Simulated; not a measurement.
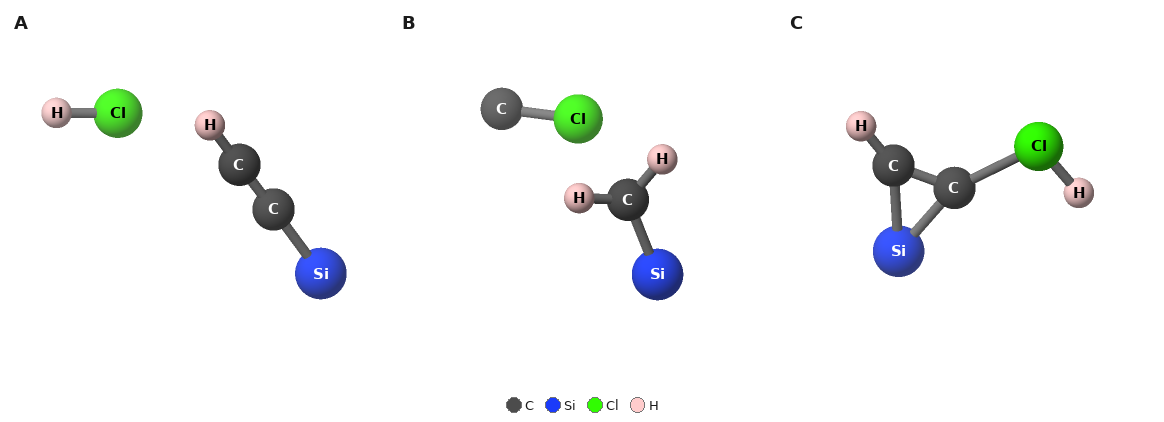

3 stationary structures of one formula. State: charge +1, singlet. Geometries: PBE0-D4/def2-TZVP. Electronic energies: RHF-CCSD(T) (frozen core)/def2-TZVPP, without zero-point energy. No frequency run is at hand to confirm each as a minimum.

**Which structure is the most stable?**

A is lowest (C1); C lies 0.636 eV above it (Cs), B lies 4.078 eV above it (C1).

Timing: 3 timed runs behind this (CCSD(T)/def2-TZVPP; inputs of 6 atoms) needed 25 to 37 s of wall time each, on 2 threads of Arm Neoverse V2. The hosts were shared with other jobs. The program was a development build.
